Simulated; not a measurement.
**CH$_{5}$FN$_{2}$OW: molecular dynamics (part 2 of 2)**

CH$_{5}$FN$_{2}$OW, SMILES C[N]=[W]([NH2])(=[O])[F]; RKS PBE/def2-SVP. The geometry comes from this level: PBE0-D4/def2-TZVP.

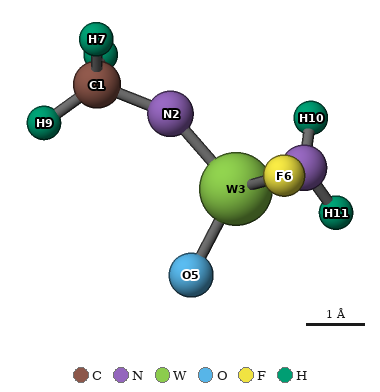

The geometry at step 20 of the log (ball-and-stick view, seen at an oblique angle; atoms are numbered from 1 in the order of the input).

### Trajectory as extended XYZ, continued
```
11
Properties=species:S:1:pos:R:3:forces:R:3 step=10 time_fs=20.0 energy=-10677.19960 temperature=307.6
C     0.7740   -1.3921   -1.4241   -0.8850   2.3248  -0.3265
N     0.7027   -0.3675   -0.4116   -1.9242   2.0713   1.8273
W    -0.1633    1.1340    0.2850    1.0800  -1.7087  -3.0039
N    -0.8933    0.5043    1.9702    0.6473  -2.9394   1.5649
O    -1.4411    1.7574   -0.7861    1.4671  -0.8807   1.4166
F     1.2658    2.3874    0.4386   -0.4281  -0.0471   0.1299
H     1.7797   -1.3627   -1.8563    0.3867  -0.4485  -0.3081
H     0.4337   -2.3691   -1.1155    0.1290  -1.0058   0.7142
H     0.0142   -1.0769   -2.1731    0.2713  -0.2759  -0.5874
H    -0.6417   -0.4928    2.4327   -0.6555   2.8072  -1.3180
H    -1.6340    0.9330    2.5362   -0.0886   0.1027  -0.1090
11
Properties=species:S:1:pos:R:3:forces:R:3 step=12 time_fs=24.0 energy=-10677.22691 temperature=333.7
C     0.7721   -1.3760   -1.4005   -0.2990   0.4979  -0.4219
N     0.6833   -0.3427   -0.4038   -1.2685   1.1254   1.5418
W    -0.1617    1.1336    0.2805    0.2138  -1.2717  -1.3788
N    -0.9063    0.4644    2.0170   -1.3912   4.7139  -2.2582
O    -1.4450    1.7582   -0.7897    1.6111  -0.9639   1.4464
F     1.2776    2.3852    0.4331   -0.5922  -0.1753   0.0781
H     1.7657   -1.3971   -1.9046    0.1288  -0.1036   0.3667
H     0.4647   -2.4428   -1.1341    0.2401   0.9996   0.2863
H     0.0895   -0.9861   -2.1635   -0.4400  -0.5467  -0.8527
H    -0.6727   -0.3623    2.4122    1.0802  -3.8218   1.8160
H    -1.6688    0.9460    2.5581    0.7170  -0.4538  -0.6236
11
Properties=species:S:1:pos:R:3:forces:R:3 step=13 time_fs=26.0 energy=-10677.36887 temperature=387.7
C     0.7693   -1.3643   -1.3897   -0.2339   0.7110  -1.5498
N     0.6678   -0.3247   -0.3930   -0.7752   0.1341   0.7485
W    -0.1608    1.1329    0.2777   -0.1521  -0.7518  -0.3392
N    -0.9174    0.4566    2.0359    1.6965   0.6286  -2.7135
O    -1.4411    1.7552   -0.7862    1.4428  -0.8910   1.2337
F     1.2817    2.3836    0.4306   -0.6223  -0.1991   0.0584
H     1.7775   -1.4243   -1.9185   -0.3811   0.1710   0.8273
H     0.4934   -2.4431   -1.1223    0.0214   1.1593   0.2606
H     0.0989   -0.9655   -2.2165    0.1596  -0.9630   0.1970
H    -0.6543   -0.4144    2.4581    0.2015  -0.7790   0.3884
H    -1.6370    0.9221    2.5264   -1.3573   0.7799   0.8885
11
Properties=species:S:1:pos:R:3:forces:R:3 step=15 time_fs=30.0 energy=-10677.38786 temperature=437.9
C     0.7616   -1.3317   -1.3839   -0.0853   1.7220  -1.0344
N     0.6318   -0.2904   -0.3677    0.3377  -1.9340  -1.1939
W    -0.1591    1.1312    0.2721   -0.6807   0.6047   2.0646
N    -0.9237    0.4390    2.0551    0.3224  -0.2323  -0.2295
O    -1.4237    1.7430   -0.7712    0.5841  -0.4912   0.3736
F     1.2863    2.3793    0.4259   -0.5556  -0.1524   0.0330
H     1.7626   -1.4504   -1.8508    0.4575   0.4813   0.4844
H     0.5384   -2.3418   -1.0616   -0.6487  -0.6239   0.6352
H     0.1418   -1.0340   -2.2792   -0.0990  -0.4620   0.4713
H    -0.6332   -0.4909    2.5390   -0.7456   2.0082  -0.9792
H    -1.7135    0.9492    2.5576    1.1133  -0.9204  -0.6252
11
Properties=species:S:1:pos:R:3:forces:R:3 step=17 time_fs=34.0 energy=-10677.40173 temperature=445.1
C     0.7533   -1.2817   -1.3882    0.4979  -0.9854   1.5787
N     0.5988   -0.2764   -0.3550    0.8719  -2.6432  -2.3940
W    -0.1580    1.1301    0.2682   -0.5452   1.4252   4.2208
N    -0.9246    0.4240    2.0645    0.3851   3.2343  -3.4906
O    -1.4008    1.7260   -0.7526   -0.6504   0.0874  -0.7394
F     1.2864    2.3736    0.4214   -0.4047  -0.0607   0.0093
H     1.8075   -1.4086   -1.7071    0.1975   0.3032   0.0823
H     0.5022   -2.2852   -0.9229   -0.0273   0.5103  -0.3435
H     0.1600   -1.1687   -2.2930   -0.6539   0.4070  -0.4484
H    -0.6848   -0.3831    2.5335    0.9049  -2.6872   1.2891
H    -1.6887    0.8847    2.5353   -0.5757   0.4092   0.2357
11
Properties=species:S:1:pos:R:3:forces:R:3 step=18 time_fs=36.0 energy=-10677.31073 temperature=397.7
C     0.7508   -1.2589   -1.3841    0.5559  -1.7474   0.8899
N     0.5857   -0.2802   -0.3580    0.7383  -2.0423  -2.2521
W    -0.1577    1.1299    0.2675   -0.1729   1.2604   4.7544
N    -0.9255    0.4301    2.0570    3.0429  -1.7743  -1.8298
O    -1.3909    1.7175   -0.7452   -1.2310   0.3864  -1.2367
F     1.2852    2.3706    0.4192   -0.2902   0.0172   0.0086
H     1.8548   -1.3683   -1.6287   -0.7312   0.1456  -0.0910
H     0.4742   -2.2424   -0.8605    0.2568   0.5358  -0.7296
H     0.1295   -1.2181   -2.3250    0.2130   0.4996   0.5119
H    -0.6680   -0.4610    2.5950   -0.2564   1.4142  -1.1771
H    -1.6722    0.8497    2.5168   -2.1250   1.3047   1.1516
11
Properties=species:S:1:pos:R:3:forces:R:3 step=20 time_fs=40.0 energy=-10677.17716 temperature=271.8
C     0.7511   -1.2304   -1.3699    0.4034  -1.7643  -0.4411
N     0.5644   -0.3011   -0.3805   -0.1749   0.9680  -0.2617
W    -0.1569    1.1302    0.2691    0.5944   0.1020   4.4094
N    -0.9094    0.4296    2.0335   -1.4210   1.3676   0.2557
O    -1.3809    1.7037   -0.7403   -1.8301   0.7423  -1.6647
F     1.2811    2.3647    0.4148   -0.0419   0.1947   0.0287
H     1.8586   -1.2802   -1.4954   -0.2023  -0.3894  -0.8245
H     0.4486   -2.1245   -0.8163    0.1426  -1.3006  -0.2706
H     0.1129   -1.2553   -2.3130    0.5921   0.6523   0.4873
H    -0.6727   -0.4246    2.5639    0.0962   0.1866  -0.4617
H    -1.7731    0.8690    2.5451    1.8417  -0.7593  -1.2568
11
Properties=species:S:1:pos:R:3:forces:R:3 step=22 time_fs=44.0 energy=-10677.24793 temperature=359.3
C     0.7568   -1.2265   -1.3582    0.6556  -3.1305   0.4188
N     0.5413   -0.3125   -0.4061   -0.6289   2.5554   1.6077
W    -0.1558    1.1307    0.2743    0.4095  -0.3063   2.6563
N    -0.9042    0.4459    2.0060    2.9948  -1.3948  -1.7088
O    -1.3879    1.6966   -0.7507   -1.3400   0.5994  -1.0933
F     1.2767    2.3604    0.4107    0.1620   0.3401   0.0690
H     1.8411   -1.2471   -1.4811    0.6499  -0.5307  -0.9035
H     0.4516   -2.1693   -0.8273    0.3819  -0.4681  -0.6481
H     0.1651   -1.1971   -2.2542   -0.5152   0.4065  -1.2980
H    -0.6413   -0.4291    2.5022   -0.0393   0.4835  -0.5221
H    -1.6814    0.8173    2.4334   -2.7304   1.4456   1.4219
11
Properties=species:S:1:pos:R:3:forces:R:3 step=23 time_fs=46.0 energy=-10677.43863 temperature=500.2
C     0.7624   -1.2382   -1.3509    0.6681  -3.1119  -0.8363
N     0.5271   -0.3080   -0.4132   -0.2024   1.6642   1.4327
W    -0.1550    1.1309    0.2779   -0.1021   0.1851   1.6022
N    -0.8953    0.4564    1.9840    1.0406  -2.0380   0.7678
O    -1.3967    1.6954   -0.7605   -0.8318   0.4053  -0.5921
F     1.2748    2.3592    0.4088    0.2460   0.4024   0.0961
H     1.8719   -1.2616   -1.5284   -0.3334  -0.3330  -0.4700
H     0.4711   -2.2369   -0.8626    0.3984   0.3966  -0.7900
H     0.1691   -1.1412   -2.2883    0.1414   0.0593  -0.1455
H    -0.6031   -0.4831    2.4858   -0.7767   2.2873  -1.2744
H    -1.7286    0.8456    2.4216   -0.2480   0.0828   0.2095
11
Properties=species:S:1:pos:R:3:forces:R:3 step=25 time_fs=50.0 energy=-10677.48115 temperature=566.9
C     0.7796   -1.2879   -1.3483    0.2692   0.0602  -2.4020
N     0.4987   -0.2896   -0.4177    1.1495  -1.6426  -0.0507
W    -0.1537    1.1314    0.2859   -1.2462   1.8290  -0.4772
N    -0.8758    0.4659    1.9483   -2.6296   3.5189  -0.1475
O    -1.4191    1.6953   -0.7830    0.2639  -0.0441   0.4917
F     1.2727    2.3593    0.4056    0.3295   0.4562   0.1454
H     1.8741   -1.3193   -1.6583   -0.5446   0.1607   0.3798
H     0.5468   -2.3197   -1.0128   -0.2810   0.0329   0.1223
H     0.2124   -1.0389   -2.3333    0.4899  -0.6758   0.9887
H    -0.6076   -0.3709    2.3354    0.6986  -2.9274   1.5114
H    -1.7690    0.8716    2.3824    1.5009  -0.7680  -0.5618
11
Properties=species:S:1:pos:R:3:forces:R:3 step=27 time_fs=54.0 energy=-10677.19389 temperature=318.8
C     0.8000   -1.3392   -1.3725   -0.2098   1.0802   0.3164
N     0.4822   -0.2878   -0.4219    1.7752  -3.2190  -0.7058
W    -0.1534    1.1335    0.2936   -1.4843   2.4600  -2.8226
N    -0.8717    0.4937    1.9150    1.7875  -3.2180   1.3866
O    -1.4394    1.6949   -0.8011    1.0624  -0.3064   1.3082
F     1.2733    2.3631    0.4035    0.3307   0.4561   0.1914
H     1.8209   -1.3562   -1.7418    1.2477   0.3237   0.4484
H     0.5840   -2.3975   -1.1509   -0.5380   0.0336   0.6333
H     0.3080   -1.0250   -2.2674   -1.1878  -0.1618  -1.4261
H    -0.5772   -0.4710    2.3013   -0.7749   1.8515  -0.5246
H    -1.6980    0.8312    2.3132   -2.0085   0.7002   1.1948
11
Properties=species:S:1:pos:R:3:forces:R:3 step=28 time_fs=56.0 energy=-10677.18724 temperature=311.1
C     0.8094   -1.3593   -1.3859   -0.1578   0.8564  -0.0294
N     0.4811   -0.2997   -0.4268    1.5793  -2.8822  -0.5617
W    -0.1537    1.1353    0.2967   -1.2029   2.0646  -3.9752
N    -0.8630    0.4983    1.9016   -2.1337  -1.7572   3.5352
O    -1.4462    1.6938   -0.8060    1.2840  -0.3576   1.5382
F     1.2746    2.3664    0.4031    0.2851   0.4263   0.2091
H     1.8524   -1.3564   -1.7582    0.4870   0.2203   0.6814
H     0.5704   -2.4454   -1.1848   -0.2461   0.8340   0.5375
H     0.3054   -1.0353   -2.2889   -0.8527  -0.2737  -0.9598
H    -0.5903   -0.4671    2.2745   -0.6533   1.5526  -0.3581
H    -1.7784    0.8529    2.3469    1.6111  -0.6834  -0.6173
11
Properties=species:S:1:pos:R:3:forces:R:3 step=30 time_fs=60.0 energy=-10677.31782 temperature=406.9
C     0.8262   -1.3898   -1.4174   -0.5714   1.9764  -1.4846
N     0.4905   -0.3451   -0.4402    0.4978  -0.6643   0.2982
W    -0.1550    1.1401    0.3002   -0.1977   0.0179  -5.3054
N    -0.8672    0.5015    1.9022   -1.3687   0.9293   1.4561
O    -1.4502    1.6888   -0.8042    1.4182  -0.3312   1.6986
F     1.2787    2.3756    0.4034    0.0810   0.2792   0.2085
H     1.9313   -1.3386   -1.7093   -0.8691  -0.1642   0.4877
H     0.5239   -2.4410   -1.1928    0.0907   0.3457   0.5154
H     0.2419   -1.1013   -2.3879    0.7477  -0.5603   1.0031
H    -0.6576   -0.3980    2.2234    0.5200  -2.1459   0.8963
H    -1.7337    0.8151    2.3307   -0.3486   0.3172   0.2261
```

This output came from the following input.

### The input
```yaml
crystal:
  periodic: [false, false, false]
  atoms:
    - {symbol: C, position_ang: [0.735553, -1.328683, -1.399578]}
    - {symbol: N, position_ang: [0.557077, -0.318960, -0.418475]}
    - {symbol: W, position_ang: [-0.145538, 1.121443, 0.273632]}
    - {symbol: N, position_ang: [-0.897587, 0.549047, 1.969227]}
    - {symbol: O, position_ang: [-1.400552, 1.717807, -0.722763]}
    - {symbol: F, position_ang: [1.194842, 2.422400, 0.486093]}
    - {symbol: H, position_ang: [1.754925, -1.296633, -1.797439]}
    - {symbol: H, position_ang: [0.586791, -2.316144, -0.949935]}
    - {symbol: H, position_ang: [0.030710, -1.218473, -2.230749]}
    - {symbol: H, position_ang: [-0.718697, -0.339518, 2.409015]}
    - {symbol: H, position_ang: [-1.697514, 1.007705, 2.380972]}
basis:
  gaussian: {orbitals: def2-SVP}
hamiltonian: {xc: {name: PBE}}
md: {timestep: 2 fs, n_steps: 30, ensemble: nvt_nose_hoover, temperature: 700, initial_velocities: maxwell_boltzmann, seed: 677}
```

Launch command:
```bash
dft run in.yaml --threads 4 --pin off --events-out ev --progress --plain --max-ram 11315MiB
```

### Key numbers

| quantity | value |
| --- | --- |
| outcome | finished |
| mean temperature over the second half | 401 K |
| trajectory | 30 steps, 60 fs |
| ensemble | nvt_nose_hoover |
| temperature in the input | 700 K |
| time step | 2 fs |
| potential energy (last step) | −10677.3179 eV |
| SCF solution under orbital rotations (last step) | stable |
| largest force (length of the vector) (last step) | 5.309 eV/Å |
| dipole moment (last step) | 3.93 D |
| hardware | 4 threads of Arm Neoverse V1, 23 GiB of memory available, shared host |
| wall time | 54 s (CPU time 3.4 min) |
| peak memory | 0.18 GiB |

### Remarks

So short a trajectory is not equilibrated. The mean temperature stays far from the 700 K of the thermostat over the second half: the run isn't equilibrated.
